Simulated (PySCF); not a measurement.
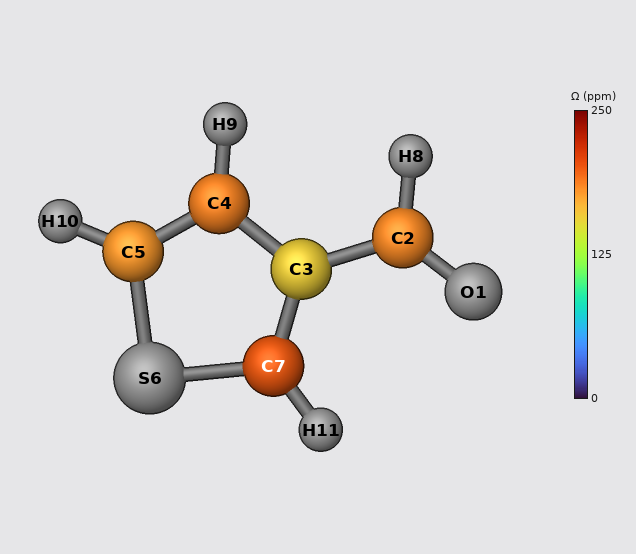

The C atoms are coloured by the span of their shielding tensor. The computed structure is the end point of a GFN2-xTB optimisation. No frequency run is at hand to confirm it as a minimum. Method: GIAO PBE0/pcSseg-1 NMR shielding, non-relativistic, gas phase (PySCF 2.14.0). Principal shieldings σ11 ≤ σ22 ≤ σ33, span Ω = σ33 − σ11, skew κ = 3(σiso − σ22)/Ω.

Give the shielding tensors of the C atoms.

```tsv
atom	σ11	σ22	σ33	σiso	Ω	κ
C2	−90.4	−4.2	92.8	−0.6	183.2	0.06
C3	−31.3	27.1	125.8	40.6	157.1	0.26
C4	−30.2	33.9	154.9	52.9	185.0	0.31
C5	−35.2	48.5	143.3	52.2	178.4	0.06
C7	−45.9	25.8	154.2	44.7	200.1	0.28
```

Shieldings and span in ppm.

Timing: the PBE0/pcSseg-1 NMR shielding run behind this (11 atoms in its input) needed 12 s (wall time) on one thread (processor not recorded).
